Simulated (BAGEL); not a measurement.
**triplet CH3O3S−: UHF/3-21G (density fitting with qzvpp-jkfit)**

Wanted: a single-point energy of triplet CH3O3S−. 

The results are computed with BAGEL 1.2.2.

### 1 The system as given

CH3O3S−: 8 atoms, total charge -1, spin state triplet. As SMILES of the parent species, `CS(=O)(=O)[O-]`. The shape is that of a GFN2-xTB optimisation. That shape belongs to the parent species and isn't relaxed for this state.

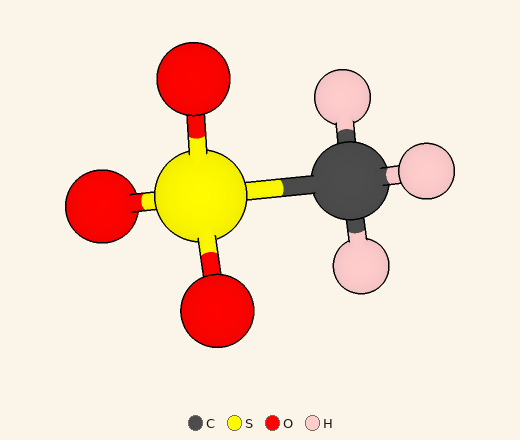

The structure, seen from a chosen angle (carbon dark grey, sulfur yellow, oxygen red, hydrogen pink).

### 2 The energy at UHF/3-21G (density fitting with qzvpp-jkfit)

File hf.json:

```json
{ "bagel": [

{
  "title": "molecule",
  "basis": "3-21g",
  "df_basis": "qzvpp-jkfit",
  "angstrom": true,
  "geometry": [
    { "atom": "C", "xyz": [      -0.720220,      -0.046130,       0.596760 ] },
    { "atom": "S", "xyz": [       0.697770,       0.044840,      -0.577820 ] },
    { "atom": "O", "xyz": [       1.774690,      -0.689120,       0.087300 ] },
    { "atom": "O", "xyz": [       0.206560,      -0.599340,      -1.796090 ] },
    { "atom": "O", "xyz": [       0.959240,       1.476230,      -0.726600 ] },
    { "atom": "H", "xyz": [      -1.544540,       0.497850,       0.156570 ] },
    { "atom": "H", "xyz": [      -0.967970,      -1.089940,       0.732360 ] },
    { "atom": "H", "xyz": [      -0.405520,       0.405620,       1.527510 ] }
  ]
},

{ "title": "uhf", "charge": -1, "nopen": 2 },

{ "title": "print", "file": "orbitals.molden", "orbitals": true }

]}
```

Command:

```bash
$ BAGEL_NUM_THREADS=1 BAGEL hf.json > hf.out
```

Standard output:

```text
* using 1 threads per process

  ===============================================================
  ===============================================================

  *** Geometry ***

  { "atom" : "C", "xyz" : [     -1.361019,     -0.087173,      1.127713 ] },
  { "atom" : "S", "xyz" : [      1.318594,      0.084735,     -1.091922 ] },
  { "atom" : "O", "xyz" : [      3.353678,     -1.302248,      0.164973 ] },
  { "atom" : "O", "xyz" : [      0.390342,     -1.132588,     -3.394118 ] },
  { "atom" : "O", "xyz" : [      1.812701,      2.789670,     -1.373075 ] },
  { "atom" : "H", "xyz" : [     -2.918758,      0.940800,      0.295874 ] },
  { "atom" : "H", "xyz" : [     -1.829198,     -2.059688,      1.383960 ] },
  { "atom" : "H", "xyz" : [     -0.766322,      0.766511,      2.886576 ] },

  Number of auxiliary basis functions:      488

  Since a DF basis is specified, we compute 2- and 3-index integrals:
    o Being stored without compression. Storage requirement is 0.012 GB

  Number of basis functions:       55
  Number of electrons      :       49

    * METHOD: MOLECULE                             0.17

  *** Open-shell HF ***

  === Nuclear Repulsion ===
   269.7239325325

      * DIIS with orbital gradients will be used.

  === UHF iteration (3-21g) ===
      0       -657.37519236          0.06092633           0.10
      1       -657.60925409          0.04001955           0.10
      2       -657.69361077          0.02366225           0.10
      3       -657.74024961          0.00269737           0.10
      4       -657.74979455          0.00161596           0.10
      5       -657.75701153          0.00085260           0.10
      6       -657.75974632          0.00042731           0.10
      7       -657.76057758          0.00017789           0.10
      8       -657.76067931          0.00012073           0.10
      9       -657.76070437          0.00003802           0.10
     10       -657.76070655          0.00002014           0.10
     11       -657.76070751          0.00001460           0.10
     12       -657.76070803          0.00000652           0.10
     13       -657.76070811          0.00000528           0.10
     14       -657.76070815          0.00000506           0.10
     15       -657.76070817          0.00000512           0.10
     16       -657.76070817          0.00000493           0.10
     17       -657.76070815          0.00000513           0.10
     18       -657.76070815          0.00000523           0.10
     19       -657.76070816          0.00000531           0.10
     20       -657.76070816          0.00000538           0.10
     21       -657.76070815          0.00000533           0.10
     22       -657.76070802          0.00000470           0.10
     23       -657.76070778          0.00000254           0.10
     24       -657.76070775          0.00000213           0.10
     25       -657.76070772          0.00000117           0.10
     26       -657.76070772          0.00000090           0.10
     27       -657.76070772          0.00000068           0.10
     28       -657.76070772          0.00000052           0.10
     29       -657.76070772          0.00000042           0.10
     30       -657.76070772          0.00000028           0.10
     31       -657.76070772          0.00000014           0.10
     32       -657.76070772          0.00000009           0.10
     33       -657.76070772          0.00000009           0.10
     34       -657.76070772          0.00000008           0.10
     35       -657.76070772          0.00000009           0.10
     36       -657.76070772          0.00000009           0.10
     37       -657.76070772          0.00000008           0.10
     38       -657.76070772          0.00000008           0.10
     39       -657.76070772          0.00000008           0.10
     40       -657.76070772          0.00000008           0.10
     41       -657.76070772          0.00000008           0.10
     42       -657.76070772          0.00000008           0.10
     43       -657.76070772          0.00000008           0.10
     44       -657.76070772          0.00000008           0.10
     45       -657.76070772          0.00000007           0.11
     46       -657.76070772          0.00000007           0.10
     47       -657.76070772          0.00000007           0.10
     48       -657.76070772          0.00000007           0.11
     49       -657.76070772          0.00000007           0.10
     50       -657.76070772          0.00000007           0.11
     51       -657.76070772          0.00000007           0.10
     52       -657.76070772          0.00000007           0.10
     53       -657.76070772          0.00000007           0.11
     54       -657.76070772          0.00000007           0.10
     55       -657.76070772          0.00000006           0.11
     56       -657.76070772          0.00000006           0.10
     57       -657.76070772          0.00000006           0.10
     58       -657.76070772          0.00000006           0.10
     59       -657.76070772          0.00000005           0.10
     60       -657.76070772          0.00000005           0.10
     61       -657.76070772          0.00000004           0.10
     62       -657.76070772          0.00000004           0.10
     63       -657.76070772          0.00000004           0.10
     64       -657.76070772          0.00000003           0.10
     65       -657.76070772          0.00000003           0.10
     66       -657.76070772          0.00000002           0.11
     67       -657.76070772          0.00000002           0.10
     68       -657.76070772          0.00000002           0.10
     69       -657.76070772          0.00000001           0.10
     70       -657.76070772          0.00000001           0.10
    * SCF iteration converged.

    * S^2 (UHF) is 2.0378

    * Permanent dipole moment:
           (    0.982028,     0.056844,    -0.809954) a.u.

    * METHOD: UHF                                  7.42

    * METHOD: PRINT                                0.01

  ===============================================================
```

It took 7.8 s on 1 thread of Arm Neoverse V2, shared host.

### 3 Outcome

Level: UHF/3-21G (density fitting with qzvpp-jkfit).

```
    quantity          value
total energy  -657.76071 Eh
        ⟨S²⟩          2.038
```
